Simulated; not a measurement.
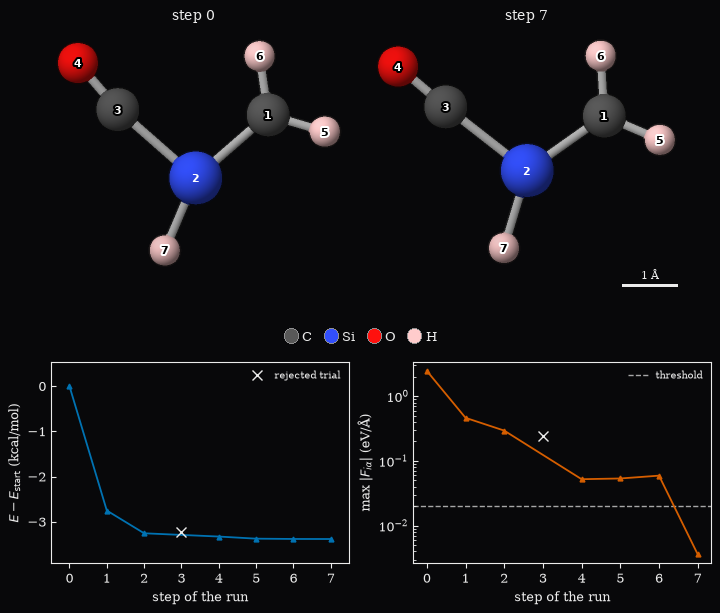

First and last geometry of a relaxation of C$_{2}$H$_{3}$OSi (charge +1), with the history of the run. A ball-and-stick model, seen from a free direction.

The run was meant to prepare an end point of a later path (hydrogen shift) calculation, from a guessed geometry; whether the relaxed structure still is that end point isn't judged here.

Level of theory: RKS revPBE-D4/def2-SVP.

Input
```yaml
crystal:
  periodic: [false, false, false]
  atoms:
    - { symbol: C, position_ang: [-0.65258, 1.00652, -0.3664] }
    - { symbol: Si, position_ang: [0.65361, 0.26718, 0.55528] }
    - { symbol: C, position_ang: [0.34493, -1.53002, 0.04798] }
    - { symbol: O, position_ang: [0.04338, -2.53518, -0.34089] }
    - { symbol: H, position_ang: [-0.84318, 2.07191, -0.36128] }
    - { symbol: H, position_ang: [-1.33082, 0.43091, -0.9867] }
    - { symbol: H, position_ang: [1.78465, 0.28868, 1.45201] }
total_charge: 1
basis:
  gaussian: { orbitals: def2-SVP }
hamiltonian:
  xc: revpbe
  dispersion: d4
relax:
  f_tol: 0.02
  max_steps: 50
```

Launched with:
```bash
dft run input.yaml --threads 1 --pin off --max-ram 2048MiB --backend cpu --events-out ev --progress --plain --runs-dir out
```

**Read the history and describe the run.**

It converged. The energy falls by 3.38 kcal/mol in 6 accepted moves (7 points after the start). Largest force component: 2.5 eV/Å at the start, 0.0036 eV/Å at the end. The line search rejected the trial step at point 3 of the run, counted from 0. The atom that moves furthest after the best rigid fit is O4 (0.24 Å). By element the largest moves are O 0.24 Å, H 0.16 Å, Si 0.14 Å, C 0.11 Å. Among the contacts that change: Si2–H7 1.444 → 1.481 Å, C1–Si2 1.761 → 1.732 Å, C1–H5 1.082 → 1.105 Å, C3–O4 1.119 → 1.140 Å. Bond angles that change, for instance: C1–Si2–H7 154.1° → 142.0°, C1–Si2–C3 97.9° → 106.9°, Si2–C3–O4 171.8° → 177.8°.

Cost: the revPBE-D4/def2-SVP relaxation behind this (7 atoms in its input) took 26 s of wall time on one thread (processor not recorded). The program was a development build.
